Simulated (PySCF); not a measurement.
Spin–spin coupling calculation, with input and output: C₆H₇FGe

System: C₆H₇FGe.
Method: B97-2/6-31G* indirect spin-spin coupling, non-relativistic, gas phase (PySCF 2.14.0).

Some settings of this run were made unusual or wrong on purpose. The geometry comes from this level: GFN2-xTB. Figures and captions count atoms from 1; the log counts them from 0 in places.

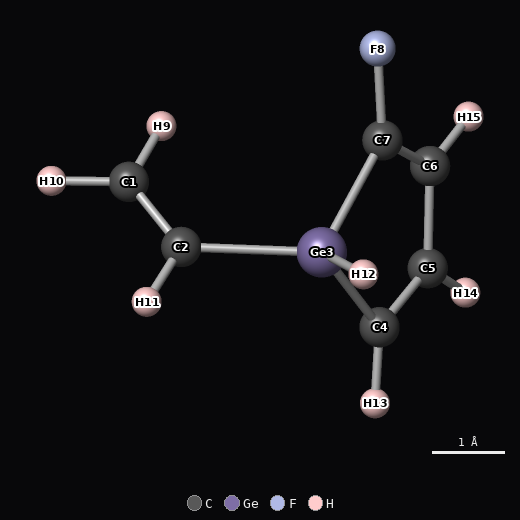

The structure (ball-and-stick view, seen at a tilt; atoms are numbered from 1 in the order of the input). Sticks mark near contacts.

## Input
```
{"job": {"kind": "j", "xc": "B97-2", "basis": "6-31G*", "scf": {"damp": 0.9, "max_cycle": 99}}, "charge": 0, "multiplicity": 1}
C     -2.445689    -0.215445    -0.931765
C     -1.876347    -0.969849    -0.007204
Ge    -0.209989    -0.497354     0.909199
C      1.472914    -1.066694     0.078098
C      2.167214     0.013207    -0.297151
C      1.606599     1.331537    -0.032978
C      0.419591     1.336146     0.576215
F     -0.230708     2.474579     0.886665
H     -2.022295     0.731196    -1.229603
H     -3.360546    -0.502477    -1.428528
H     -2.327417    -1.911938     0.275978
H     -0.302387    -0.825740     2.380733
H      1.831760    -2.067534    -0.091322
H      3.128819    -0.043857    -0.789009
H      2.144068     2.222211    -0.321240
```

The first line tells a small driver script what to run in PySCF; the rest is the geometry in Å.

Launch command:
```bash
OMP_NUM_THREADS=1 python <driver script> task.json out
```

## Output
```
damping 0.90 in the first 6 cycles
final grid: 129496 points
cycle   1  E = -2409.6578141244  dE =  5.007e-01  |g| = 6.542e-01  |ddm| = 3.914e+00
cycle   2  E = -2409.6928867212  dE = -3.507e-02  |g| = 5.051e-01  |ddm| = 1.244e-01
cycle   3  E = -2409.7133012584  dE = -2.041e-02  |g| = 3.928e-01  |ddm| = 9.455e-02
cycle   4  E = -2409.7254380041  dE = -1.214e-02  |g| = 3.075e-01  |ddm| = 7.274e-02
cycle   5  E = -2409.7327889979  dE = -7.351e-03  |g| = 2.424e-01  |ddm| = 5.653e-02
cycle   6  E = -2409.7307585279  dE =  2.030e-03  |g| = 2.786e-01  |ddm| = 4.441e-01
cycle   7  E = -2409.7192618509  dE =  1.150e-02  |g| = 3.729e-01  |ddm| = 5.309e-01
cycle   8  E = -2409.7450725599  dE = -2.581e-02  |g| = 4.792e-02  |ddm| = 3.077e-01
cycle   9  E = -2409.7457099510  dE = -6.374e-04  |g| = 7.626e-03  |ddm| = 5.220e-02
cycle  10  E = -2409.7457216043  dE = -1.165e-05  |g| = 2.703e-03  |ddm| = 9.096e-03
cycle  11  E = -2409.7457233120  dE = -1.708e-06  |g| = 7.756e-04  |ddm| = 3.087e-03
cycle  12  E = -2409.7457234151  dE = -1.031e-07  |g| = 2.085e-04  |ddm| = 6.796e-04
cycle  13  E = -2409.7457234221  dE = -7.022e-09  |g| = 9.734e-05  |ddm| = 2.559e-04
cycle  14  E = -2409.7457234247  dE = -2.529e-09  |g| = 1.788e-05  |ddm| = 9.900e-05
cycle  15  E = -2409.7457234247  dE = -6.685e-11  |g| = 7.510e-06  |ddm| = 2.184e-05
converged SCF energy = -2409.7457234247

Indirect spin-spin couplings (Hz)
  i      j    bonds     total        FC       PSO       DSO        SD
  0 C    1 C    1     76.860    84.928    -8.275     0.207         -
  0 C    3 C    3      2.252     2.279     0.028    -0.054         -
  0 C    4 C    4     -0.206    -0.171     0.005    -0.041         -
  0 C    5 C    4     -0.171    -0.134    -0.009    -0.028         -
  0 C    6 C    3      0.731     0.760    -0.059     0.031         -
  0 C    7 F    4     -0.304    -0.346     0.077     0.038    -0.074
  0 C    8 H    1    159.158   158.414    -0.083     0.827         -
  0 C    9 H    1    155.190   154.535    -0.059     0.714         -
  0 C   10 H    2     -4.405    -2.706    -1.299    -0.400         -
  0 C   11 H    3      4.887     5.377     0.149    -0.639         -
  0 C   12 H    4     -0.184    -0.054     0.100    -0.231         -
  0 C   13 H    5      0.278     0.398     0.092    -0.211         -
  1 C    3 C    2      0.803     0.997    -0.117    -0.077         -
  1 C    4 C    3      2.178     2.229     0.039    -0.089         -
  1 C    5 C    3      1.611     1.672     0.028    -0.089         -
  1 C    6 C    2      2.087     2.215    -0.077    -0.051         -
  1 C    7 F    3     -1.417    -0.763    -0.330    -0.116    -0.208
  1 C    8 H    2     -2.876    -1.341    -1.278    -0.257         -
  1 C    9 H    2     -3.457    -1.848    -1.227    -0.382         -
  1 C   10 H    1    154.380   153.288    -0.100     1.192         -
  1 C   11 H    2      7.967     8.547    -0.050    -0.531         -
  1 C   12 H    3     -0.256    -0.092     0.019    -0.184         -
  1 C   14 H    4      0.231     0.462     0.123    -0.354         -
  3 C    4 C    1     80.961    88.736    -8.056     0.281         -
  3 C    5 C    2     -3.539    -3.713     0.135     0.039         -
  3 C    6 C    2     20.214    19.672     0.477     0.065         -
  3 C    7 F    3     20.746    14.533    -1.733    -0.370     8.316
  3 C    8 H    4     -0.793    -0.671    -0.005    -0.117         -
  3 C    9 H    4     -0.514    -0.362     0.109    -0.261         -
  3 C   10 H    3     -0.201     0.053     0.016    -0.270         -
  3 C   11 H    2      4.805     5.433    -0.011    -0.617         -
  3 C   12 H    1    164.341   163.419    -0.281     1.204         -
  3 C   13 H    2     -4.293    -2.842    -1.161    -0.290         -
  3 C   14 H    3      7.273     7.423     0.266    -0.415         -
  4 C    5 C    1     74.378    75.935    -1.851     0.294         -
  4 C    6 C    2      4.882     4.595     0.200     0.087         -
  4 C    7 F    3      2.236     6.062     0.463    -0.285    -4.004
  4 C    9 H    5      0.206     0.331     0.106    -0.231         -
  4 C   11 H    3      3.861     4.391     0.067    -0.598         -
  4 C   12 H    2     -4.256    -2.646    -1.319    -0.290         -
  4 C   13 H    1    151.774   150.880    -0.143     1.037         -
  4 C   14 H    2      0.635     1.002    -0.209    -0.157         -
  5 C    6 C    1     90.306    97.453    -7.515     0.368         -
  5 C    7 F    2     15.967    26.097   -21.487    -0.060    11.416
  5 C    8 H    5      0.256     0.156    -0.015     0.115         -
  5 C   10 H    4      0.366     0.642     0.172    -0.449         -
  5 C   11 H    3      3.177     3.671     0.089    -0.583         -
  5 C   12 H    3      9.040     9.262     0.205    -0.427         -
  5 C   13 H    2      2.499     2.840    -0.220    -0.121         -
  5 C   14 H    1    153.186   151.981     0.064     1.141         -
  6 C    7 F    1   -271.555  -251.184   -14.357     1.267    -7.281
  6 C    8 H    4      0.332     0.036    -0.210     0.506         -
  6 C    9 H    4     -0.301    -0.202     0.083    -0.183         -
  6 C   10 H    3      4.614     5.013     0.126    -0.525         -
  6 C   11 H    2      4.592     5.159    -0.086    -0.481         -
  6 C   12 H    3      2.462     2.476     0.408    -0.422         -
  6 C   13 H    3      8.112     8.185     0.254    -0.328         -
  6 C   14 H    2     -7.067    -5.771    -1.160    -0.136         -
  7 F    8 H    5      0.785     0.180    -0.114     1.103    -0.383
  7 F   10 H    4      0.276     1.084     0.462    -1.256    -0.014
  7 F   11 H    3     -2.126    -1.425     0.224    -0.913    -0.013
  7 F   12 H    4     -2.415    -1.509     0.834    -1.716    -0.024
  7 F   13 H    4      3.135     4.128     0.492    -1.314    -0.172
  7 F   14 H    3      5.625    10.570    -4.410    -0.035    -0.501
  8 H    9 H    2     -0.715     0.330     1.954    -2.999         -
  8 H   10 H    3     16.680    18.201     1.349    -2.870         -
  8 H   11 H    4     -2.098    -0.030     0.499    -2.568         -
  8 H   12 H    5     -0.545     0.024     0.347    -0.916         -
  8 H   13 H    6     -0.387    -0.121     0.267    -0.533         -
  9 H   10 H    3     11.802    12.250    -0.099    -0.349         -
  9 H   11 H    4      0.478     1.693     0.616    -1.831         -
  9 H   12 H    5     -0.439     0.028     0.403    -0.869         -
  9 H   13 H    6     -0.539    -0.102     0.448    -0.885         -
  9 H   14 H    6     -0.414     0.003     0.469    -0.886         -
 10 H   11 H    3     -0.679    -0.322     0.011    -0.368         -
 10 H   12 H    4     -0.301    -0.009     0.125    -0.417         -
 10 H   13 H    5     -0.713     0.003     0.564    -1.280         -
 10 H   14 H    5     -0.367     0.485     0.680    -1.532         -
 11 H   12 H    3     -1.500    -0.364     0.373    -1.509         -
 11 H   13 H    4     -0.882     0.443     0.706    -2.031         -
 11 H   14 H    4     -0.567     0.742     0.727    -2.036         -
 12 H   13 H    3      9.844    10.238    -0.042    -0.352         -
 13 H   14 H    3      4.454     4.471     0.066    -0.083         -
```

## What the run reported

```tsv
quantity	value
outcome	converged
total energy	−2409.745723 hartree
HOMO	−5.94 eV
LUMO	−1.06 eV
dipole moment	1.42 D
hardware	1 CPU thread, shared host
wall time	51 s
peak memory	0.88 GiB
```

## Diagnosis

Some settings of this run were drawn to be unusual or wrong. It converged; results that depend on the unusual settings are not reference values. Spin–orbit coupling is left out, which matters for the heavy atoms.

Hardware: one thread of Intel Xeon at 2.7 GHz. The machine was shared with other jobs.
